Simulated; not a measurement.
# CH6OSi: molecular dynamics

The plan is to follow the molecule's vibrations and see whether its bonds hold. The start is relaxed first. Runs: 40 steps of 4 fs under a Nosé-Hoover thermostat at 100 K; 150 steps of 0.5 fs under a Langevin thermostat at 200 K. SMILES of the start: C[SiH2]O.

Method: RKS BLYP/6-31G.

**1. The starting structure**

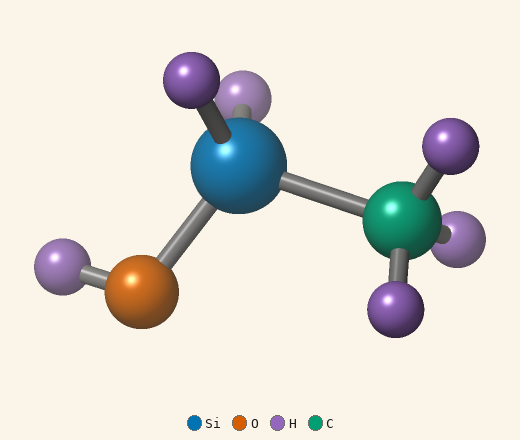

Start, viewed from a chosen angle; silicon blue, oxygen orange, hydrogen purple, carbon teal.

As a file:

```xyz
9

Si    0.0000    0.0000    0.0000
O     0.0000    0.0000    1.6800
H    -0.9095   -0.2814    2.0171
C     1.7634    0.0000   -0.6227
H     2.1111   -1.0463   -0.7509
H     1.8119    0.5276   -1.5981
H     2.4154    0.5187    0.1108
H    -0.6877    1.1914   -0.4862
H    -0.6877   -1.1914   -0.4862
```

**2. Relaxing the start**

input.yaml

```yaml
crystal:
  periodic: [false, false, false]
  atoms:
    - { symbol: Si, position_ang: [0.0, 0.0, 0.0] }
    - { symbol: O, position_ang: [0.0, 0.0, 1.68] }
    - { symbol: H, position_ang: [-0.9095, -0.2814, 2.0171] }
    - { symbol: C, position_ang: [1.7634, 0.0, -0.6227] }
    - { symbol: H, position_ang: [2.1111, -1.0463, -0.7509] }
    - { symbol: H, position_ang: [1.8119, 0.5276, -1.5981] }
    - { symbol: H, position_ang: [2.4154, 0.5187, 0.1108] }
    - { symbol: H, position_ang: [-0.6877, 1.1914, -0.4862] }
    - { symbol: H, position_ang: [-0.6877, -1.1914, -0.4862] }
basis:
  gaussian: { orbitals: "6-31G" }
hamiltonian:
  xc: blyp
relax:
  f_tol: 0.02
  max_steps: 40
```

Launch:

```bash
dft run input.yaml --threads 1 --pin off --max-ram 2048MiB --backend cpu --events-out ev --progress --plain --runs-dir out
```

Log:

```text
Warning: RAYON_NUM_THREADS=1 ignored (pool sized by the plan → 1); use --threads N
The last accepted step is kept in <dir> (removed where the run ends without a failure and the disk answers)
Engine: dft, aarch64-unknown-linux-gnu
Functional definition: BLYP
  parameter beta = 0.0042
  parameter a = 0.04918
  parameter b = 0.132
  parameter c = 0.2533
  parameter d = 0.349
  exchange = b88_x(beta = beta)
  correlation = lyp_c(a = a, b = b, c = c, d = d)
580 factors; integrals over basis functions are off by at most 1.7e-4 eV
mean field evaluation 1: about -11045.4945 eV, gradient 7.3e1 eV
mean field evaluation 2: about -11006.0744 eV, gradient 1.5e2 eV
mean field evaluation 4: about -11056.1259 eV, gradient 1.1e1 eV
mean field evaluation 8: about -11056.3900 eV, gradient 2.9e-1 eV
mean field evaluation 16: about -11056.3902 eV, gradient 8.4e-6 eV
mean field -11056.39015603 eV, -406.3148439438 hartree, gradient 8.4e-6 eV, S^2 0.000000; 0 other end points of the search recorded, 0 dependent functions left out
the calculation of the forces begins
reference -11056.39043487 eV, -406.3148541909 hartree; 17, 17 occupied and 26, 26 virtual orbitals, 580 factors
relax step   1: F+E_penalty+E_count = -11056.39015603 eV  Δ(F+E_penalty+E_count) = +0.000e0 eV  max|allowed force component| = 2.503e0 eV/Å  Δτ_max = 0.0000 Å  (24 SCF iters, accepted)
these checks for a lower state are left out or cut short: starts, cluster_reference, orbital_swaps, neighbouring_geometries, increment
580 factors; integrals over basis functions are off by at most 1.7e-4 eV
mean field -11056.61835312 eV, -406.3232300321 hartree, gradient 1.8e-5 eV, S^2 0.000000; 0 other end points of the search recorded, 0 dependent functions left out
the calculation of the forces begins
reference -11056.61863385 eV, -406.3232403486 hartree; 17, 17 occupied and 26, 26 virtual orbitals, 580 factors
relax step   2: F+E_penalty+E_count = -11056.61835312 eV  Δ(F+E_penalty+E_count) = -2.282e-1 eV  max|allowed force component| = 1.087e0 eV/Å  Δτ_max = 0.0956 Å  (25 SCF iters, accepted)
these checks for a lower state are left out or cut short: starts, cluster_reference, orbital_swaps, neighbouring_geometries, increment
580 factors; integrals over basis functions are off by at most 1.7e-4 eV
mean field -11056.67744249 eV, -406.3254015262 hartree, gradient 2.0e-5 eV, S^2 0.000000; 0 other end points of the search recorded, 0 dependent functions left out
the calculation of the forces begins
reference -11056.67772547 eV, -406.3254119258 hartree; 17, 17 occupied and 26, 26 virtual orbitals, 580 factors
relax step   3: F+E_penalty+E_count = -11056.67744249 eV  Δ(F+E_penalty+E_count) = -5.909e-2 eV  max|allowed force component| = 1.782e-1 eV/Å  Δτ_max = 0.0921 Å  (25 SCF iters, accepted)
these checks for a lower state are left out or cut short: starts, cluster_reference, orbital_swaps, neighbouring_geometries, increment
580 factors; integrals over basis functions are off by at most 1.7e-4 eV
mean field evaluation 32: about -11056.6946 eV, gradient 7.5e-2 eV
mean field -11056.68676070 eV, -406.3257439644 hartree, gradient 1.9e-5 eV, S^2 0.000000; 0 other end points of the search recorded, 0 dependent functions left out
the calculation of the forces begins
reference -11056.68704532 eV, -406.3257544237 hartree; 17, 17 occupied and 26, 26 virtual orbitals, 580 factors
relax step   4: F+E_penalty+E_count = -11056.68676070 eV  Δ(F+E_penalty+E_count) = -9.318e-3 eV  max|allowed force component| = 7.508e-2 eV/Å  Δτ_max = 0.1100 Å  (25 SCF iters, accepted)
these checks for a lower state are left out or cut short: starts, cluster_reference, orbital_swaps, neighbouring_geometries, increment
580 factors; integrals over basis functions are off by at most 1.8e-4 eV
mean field -11056.67848006 eV, -406.3254396563 hartree, gradient 5.9e-6 eV, S^2 0.000000; 0 other end points of the search recorded, 0 dependent functions left out
the calculation of the forces begins
reference -11056.67876603 eV, -406.3254501655 hartree; 17, 17 occupied and 26, 26 virtual orbitals, 580 factors
relax step   5: F+E_penalty+E_count = -11056.67848006 eV  Δ(F+E_penalty+E_count) = +8.281e-3 eV  max|allowed force component| = 4.901e-1 eV/Å  Δτ_max = 0.1513 Å  (26 SCF iters, rejected (line search))
these checks for a lower state are left out or cut short: starts, cluster_reference, orbital_swaps, neighbouring_geometries, increment
580 factors; integrals over basis functions are off by at most 1.7e-4 eV
mean field -11056.69112716 eV, -406.3259044287 hartree, gradient 2.0e-5 eV, S^2 0.000000; 0 other end points of the search recorded, 0 dependent functions left out
the calculation of the forces begins
reference -11056.69141207 eV, -406.3259148991 hartree; 17, 17 occupied and 26, 26 virtual orbitals, 580 factors
relax step   6: F+E_penalty+E_count = -11056.69112716 eV  Δ(F+E_penalty+E_count) = -4.366e-3 eV  max|allowed force component| = 3.588e-2 eV/Å  Δτ_max = 0.0745 Å  (25 SCF iters, accepted)
these checks for a lower state are left out or cut short: starts, cluster_reference, orbital_swaps, neighbouring_geometries, increment
580 factors; integrals over basis functions are off by at most 1.7e-4 eV
mean field -11056.69015024 eV, -406.3258685275 hartree, gradient 2.1e-5 eV, S^2 0.000000; 0 other end points of the search recorded, 0 dependent functions left out
the calculation of the forces begins
reference -11056.69043531 eV, -406.3258790038 hartree; 17, 17 occupied and 26, 26 virtual orbitals, 580 factors
relax step   7: F+E_penalty+E_count = -11056.69015024 eV  Δ(F+E_penalty+E_count) = +9.769e-4 eV  max|allowed force component| = 1.974e-1 eV/Å  Δτ_max = 0.0977 Å  (25 SCF iters, rejected (line search))
these checks for a lower state are left out or cut short: starts, cluster_reference, orbital_swaps, neighbouring_geometries, increment
580 factors; integrals over basis functions are off by at most 1.7e-4 eV
mean field evaluation 64: about -11056.6910 eV, gradient 2.0e-5 eV
mean field -11056.69101709 eV, -406.3259003838 hartree, gradient 2.0e-5 eV, S^2 0.000000; 0 other end points of the search recorded, 0 dependent functions left out
the calculation of the forces begins
reference -11056.69130177 eV, -406.3259108456 hartree; 17, 17 occupied and 26, 26 virtual orbitals, 580 factors
relax step   8: F+E_penalty+E_count = -11056.69101709 eV  Δ(F+E_penalty+E_count) = +1.101e-4 eV  max|allowed force component| = 1.077e-1 eV/Å  Δτ_max = 0.0488 Å  (25 SCF iters, rejected (line search))
these checks for a lower state are left out or cut short: starts, cluster_reference, orbital_swaps, neighbouring_geometries, increment
580 factors; integrals over basis functions are off by at most 1.7e-4 eV
mean field -11056.69181416 eV, -406.3259296756 hartree, gradient 2.0e-5 eV, S^2 0.000000; 0 other end points of the search recorded, 0 dependent functions left out
the calculation of the forces begins
reference -11056.69209906 eV, -406.3259401453 hartree; 17, 17 occupied and 26, 26 virtual orbitals, 580 factors
relax step   9: F+E_penalty+E_count = -11056.69181416 eV  Δ(F+E_penalty+E_count) = -6.870e-4 eV  max|allowed force component| = 1.551e-2 eV/Å  Δτ_max = 0.0244 Å  (24 SCF iters, accepted)
these checks for a lower state are left out or cut short: starts, cluster_reference, orbital_swaps, neighbouring_geometries, increment
580 factors; integrals over basis functions are off by at most 1.7e-4 eV
mean field -11056.69246325 eV, -406.3259535290 hartree, gradient 1.9e-5 eV, S^2 0.000000; 0 other end points of the search recorded, 0 dependent functions left out
the calculation of the forces begins
reference -11056.69274819 eV, -406.3259640005 hartree; 17, 17 occupied and 26, 26 virtual orbitals, 580 factors
relax step  10: F+E_penalty+E_count = -11056.69246325 eV  Δ(F+E_penalty+E_count) = -6.491e-4 eV  max|allowed force component| = 3.786e-2 eV/Å  Δτ_max = 0.0493 Å  (25 SCF iters, accepted)
these checks for a lower state are left out or cut short: starts, cluster_reference, orbital_swaps, neighbouring_geometries, increment
580 factors; integrals over basis functions are off by at most 1.7e-4 eV
mean field -11056.69258505 eV, -406.3259580052 hartree, gradient 2.0e-5 eV, S^2 0.000000; 0 other end points of the search recorded, 0 dependent functions left out
the calculation of the forces begins
reference -11056.69286997 eV, -406.3259684759 hartree; 17, 17 occupied and 26, 26 virtual orbitals, 580 factors
relax step  11: F+E_penalty+E_count = -11056.69258505 eV  Δ(F+E_penalty+E_count) = -1.218e-4 eV  max|allowed force component| = 2.475e-2 eV/Å  Δτ_max = 0.0145 Å  (20 SCF iters, accepted)
these checks for a lower state are left out or cut short: starts, cluster_reference, orbital_swaps, neighbouring_geometries, increment
580 factors; integrals over basis functions are off by at most 1.7e-4 eV
mean field -11056.68987914 eV, -406.3258585649 hartree, gradient 1.9e-5 eV, S^2 0.000000; 0 other end points of the search recorded, 0 dependent functions left out
the calculation of the forces begins
reference -11056.69016444 eV, -406.3258690493 hartree; 17, 17 occupied and 26, 26 virtual orbitals, 580 factors
relax step  12: F+E_penalty+E_count = -11056.68987914 eV  Δ(F+E_penalty+E_count) = +2.706e-3 eV  max|allowed force component| = 1.924e-1 eV/Å  Δτ_max = 0.0194 Å  (20 SCF iters, rejected (line search))
these checks for a lower state are left out or cut short: starts, cluster_reference, orbital_swaps, neighbouring_geometries, increment
580 factors; integrals over basis functions are off by at most 1.7e-4 eV
mean field evaluation 96: about -11056.6926 eV, gradient 4.2e-6 eV
mean field -11056.69262129 eV, -406.3259593370 hartree, gradient 4.4e-6 eV, S^2 0.000000; 0 other end points of the search recorded, 0 dependent functions left out
the calculation of the forces begins
reference -11056.69290623 eV, -406.3259698082 hartree; 17, 17 occupied and 26, 26 virtual orbitals, 580 factors
relax step  13: F+E_penalty+E_count = -11056.69262129 eV  Δ(F+E_penalty+E_count) = -3.624e-5 eV  max|allowed force component| = 6.187e-4 eV/Å  Δτ_max = 0.0042 Å  (20 SCF iters, accepted)
580 factors; integrals over basis functions are off by at most 1.7e-4 eV
mean field -11056.69262129 eV, -406.3259593370 hartree, gradient 4.4e-6 eV, S^2 0.000000; 1 other end points of the search recorded, 0 dependent functions left out
the calculation of the forces begins
reference -11056.69290623 eV, -406.3259698082 hartree; 17, 17 occupied and 26, 26 virtual orbitals, 580 factors
Total energy: -11056.69290623 eV, -406.3259698082 hartree
Atom 0 at    -0.042616     0.013086    -0.052205 Å, force     0.000514    -0.000011     0.000045 eV/Å
Atom 1 at     0.000415    -0.266934     1.682356 Å, force    -0.000202    -0.000091    -0.000218 eV/Å
Atom 2 at    -0.837202    -0.303320     2.196614 Å, force    -0.000414    -0.000233     0.000568 eV/Å
Atom 3 at     1.780968     0.001896    -0.617458 Å, force     0.000619     0.000065    -0.000538 eV/Å
Atom 4 at     2.248730    -0.969502    -0.392590 Å, force     0.000041     0.000083     0.000572 eV/Å
Atom 5 at     1.846255     0.179834    -1.704232 Å, force    -0.000072    -0.000359    -0.000383 eV/Å
Atom 6 at     2.349992     0.789327    -0.098629 Å, force    -0.000042     0.000215    -0.000158 eV/Å
Atom 7 at    -0.697228     1.346885    -0.381407 Å, force    -0.000210     0.000040     0.000247 eV/Å
Atom 8 at    -0.832414    -1.072671    -0.768649 Å, force    -0.000234     0.000290    -0.000137 eV/Å
Dipole moment:    -0.187165     0.031185    -0.131368 e Å
```

Run time: 23 s. Hardware: 1 thread of Arm Neoverse V2, shared host; peak memory 0.12 GiB.

The steps of the relaxation:

| step | energy from step 1 (eV) | largest force component (eV/Å) |
| --- | --- | --- |
| 1 | 0.0000 | 2.5032 |
| 2 | -0.2282 | 1.0870 |
| 3 | -0.2873 | 0.1782 |
| 4 | -0.2966 | 0.0751 |
| 5x | -0.2883 | 0.4901 |
| 6 | -0.3010 | 0.0359 |
| 7x | -0.3000 | 0.1974 |
| 8x | -0.3009 | 0.1077 |
| 9 | -0.3017 | 0.0155 |
| 10 | -0.3023 | 0.0379 |
| 11 | -0.3024 | 0.0248 |
| 12x | -0.2997 | 0.1924 |
| 13 | -0.3025 | 0.0006 |

Step 1 is the start. 4 steps were tried and not accepted (marked x).

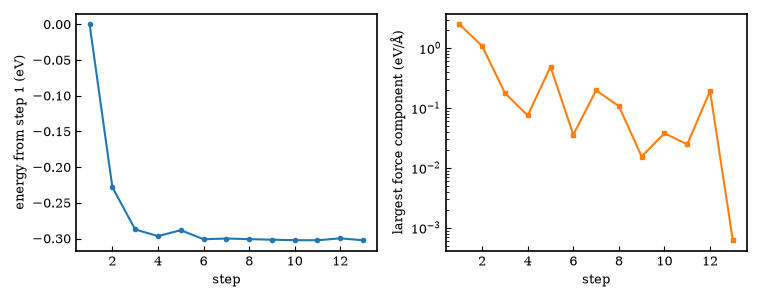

How energy and force went from step to step.

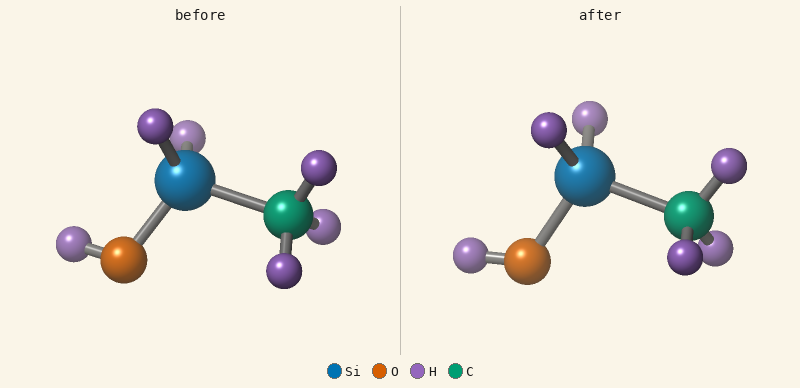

The structure before (left) and after (right), drawn at the same scale.

After: Bond lengths: Si1–O2 1.758 Å, O2–H3 0.984 Å, Si1–C4 1.909 Å, C4–H5 1.101 Å, C4–H6 1.103 Å, C4–H7 1.101 Å, Si1–H8 1.522 Å, Si1–H9 1.522 Å. Angles: Si1–O2–H3 120.1°, O2–Si1–C4 105.5°, O2–Si1–H8 111.3°, O2–Si1–H9 111.3°, C4–Si1–H8 110.6°, C4–Si1–H9 110.6°, H8–Si1–H9 107.5°, Si1–C4–H5 110.5°, Si1–C4–H6 110.3°, Si1–C4–H7 110.5°, H5–C4–H6 108.6°, H5–C4–H7 108.4°, H6–C4–H7 108.6°.

**3. Run 1**

40 steps of 4 fs under a Nosé-Hoover thermostat at 100 K, from the relaxed start.

input.yaml

```yaml
crystal:
  periodic: [false, false, false]
  atoms:
    - { symbol: Si, position_ang: [-0.042616, 0.013086, -0.052205] }
    - { symbol: O, position_ang: [0.000415, -0.266934, 1.682356] }
    - { symbol: H, position_ang: [-0.837202, -0.30332, 2.196614] }
    - { symbol: C, position_ang: [1.780968, 0.001896, -0.617458] }
    - { symbol: H, position_ang: [2.24873, -0.969502, -0.39259] }
    - { symbol: H, position_ang: [1.846255, 0.179834, -1.704232] }
    - { symbol: H, position_ang: [2.349992, 0.789327, -0.098629] }
    - { symbol: H, position_ang: [-0.697228, 1.346885, -0.381407] }
    - { symbol: H, position_ang: [-0.832414, -1.072671, -0.768649] }
basis:
  gaussian: { orbitals: "6-31G" }
hamiltonian:
  xc: blyp
md:
  timestep: 4.0
  n_steps: 40
  ensemble: nvt_nose_hoover
  temperature: 100.0
  initial_velocities: maxwell_boltzmann
  seed: 61527
  nose_hoover: { tau: 50.0, chain_length: 1 }
```

Launch:

```bash
dft run input.yaml --threads 1 --pin off --max-ram 2048MiB --backend cpu --events-out ev --progress --plain --runs-dir out
```

Log, cut to the lines that bear on the results:

```text
Warning: RAYON_NUM_THREADS=1 ignored (pool sized by the plan → 1); use --threads N
[...]
[... 1 set-up line as earlier in the session ...]
[...]
580 factors; integrals over basis functions are off by at most 1.7e-4 eV
[...]
mean field -11056.69257518 eV, -406.3259576423 hartree, gradient 7.9e-5 eV, S^2 0.000000; 0 other end points of the search recorded, 0 dependent functions left out
[...]
reference -11056.69285941 eV, -406.3259680878 hartree; 17, 17 occupied and 26, 26 virtual orbitals, 580 factors
md step     0: t =     0.00 fs  T =   100.0 K  F+E_penalty+E_count = -11056.69257518 eV  E_kin = 0.090482 eV  conserved = -11056.60209318 eV  (23 SCF iters)
[...]
md step    10: t =    40.00 fs  T =   103.4 K  F+E_penalty+E_count = -11049.03058846 eV  E_kin = 0.093579 eV  conserved = -10994.39307147 eV  (39 SCF iters)
[...]
Total energy: -11049.71526569 eV, -406.0695462481 hartree
Atom 0 at    -0.043922     0.016605    -0.059595 Å, force     0.150035     0.076509     0.189985 eV/Å
Atom 1 at     0.182784    -0.280374     1.635000 Å, force    -0.128759    -0.012688     0.018378 eV/Å
Atom 2 at    -4.463770    -0.294661     4.199586 Å, force     0.015588     0.000244    -0.010029 eV/Å
Atom 3 at     1.825035    -0.003384    -0.695515 Å, force     1.144561     3.299912     5.598114 eV/Å
Atom 4 at     2.271100    -0.923222    -0.446140 Å, force     0.775699    -1.427247     0.664256 eV/Å
Atom 5 at     1.826981     0.122081    -1.679873 Å, force    -0.039320     0.859738    -4.848607 eV/Å
Atom 6 at     2.479546     0.960905    -0.130068 Å, force    -1.902984    -2.766895    -1.573917 eV/Å
Atom 7 at    -0.646887     1.369624    -0.395816 Å, force     0.004362     0.001740    -0.019671 eV/Å
Atom 8 at    -0.772119    -1.086002    -0.808940 Å, force    -0.019182    -0.031314    -0.018508 eV/Å
Dipole moment:    -0.003322     0.069839    -0.511113 e Å
```

Wall time 88 s (1 thread of Arm Neoverse V2, shared host); peak memory 0.086 GiB.

**4. The trajectory**

One step in 3; energies are changes from step 0:

| time (fs) | T (K) | potential energy change (meV/atom) | conserved energy change (meV/atom) |
| --- | --- | --- | --- |
| 0.0 | 100 | 0.0 | 0.00 |
| 12.0 | 11469 | 362.5 | 1785.16 |
| 24.0 | 272 | 869.8 | 6699.91 |
| 36.0 | 138 | 746.4 | 6738.23 |
| 48.0 | 249 | 892.3 | 7168.98 |
| 60.0 | 154 | 1093.6 | 7833.50 |
| 72.0 | 274 | 1226.2 | 8582.87 |
| 84.0 | 123 | 993.3 | 8862.72 |
| 96.0 | 470 | 1099.7 | 9991.32 |
| 108.0 | 128 | 934.7 | 10470.01 |
| 120.0 | 11 | 910.1 | 10637.33 |
| 132.0 | 17 | 910.9 | 10769.06 |
| 144.0 | 54 | 731.1 | 10774.42 |
| 156.0 | 51 | 744.0 | 10868.87 |
| 160.0 | 9 | 775.3 | 10909.29 |

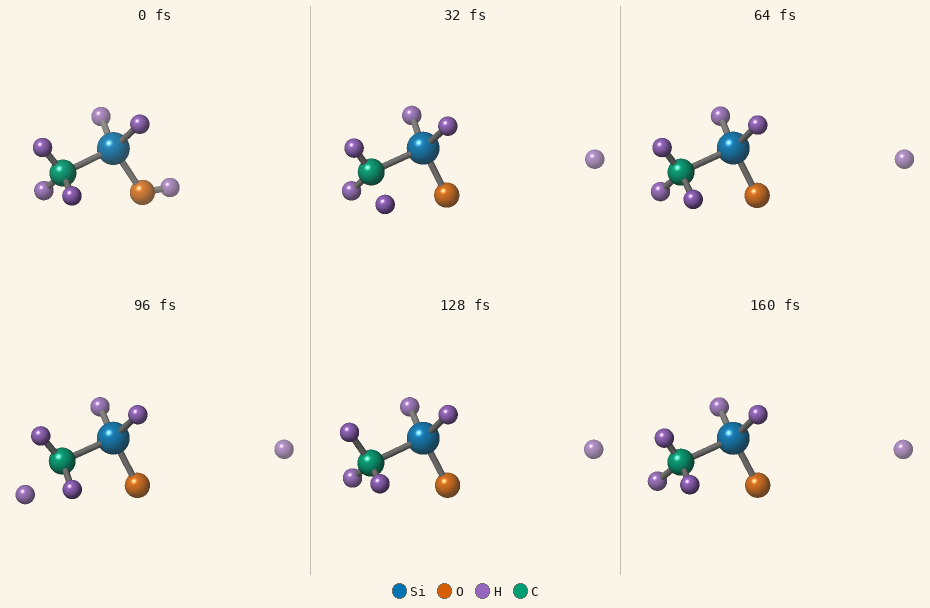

Six frames of the run, seen from a free direction. Sticks join atoms within a bonding distance in each frame.

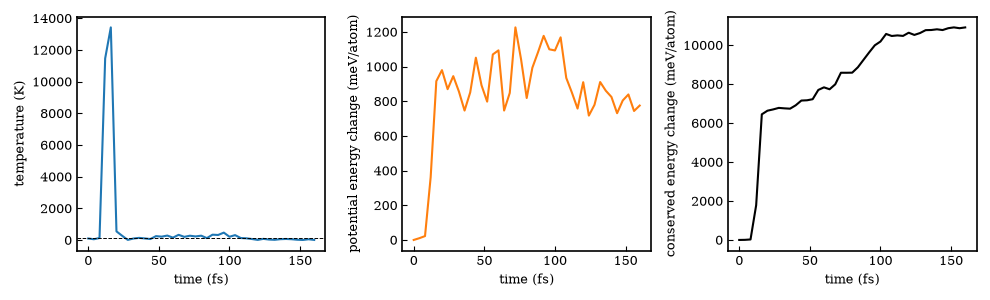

Time series of the run, each on its own scale. The dashed line is the set temperature.

Bonds that form or break, judged by distance (formed within 1.15 times the sum of covalent radii and held on average over 12 fs, broken when stretched by half; pairs already stretched at the start don't count as bonds):

| time (fs) | bond | event |
| --- | --- | --- |
| 16.0 | O2–H3 | breaks |
| 72.0 | C4–H5 | breaks |
| 96.0 | C4–H7 | breaks |
| 108.0 | C4–H7 | forms |
| 112.0 | C4–H5 | forms |

(Continued in part 2 of 2.)
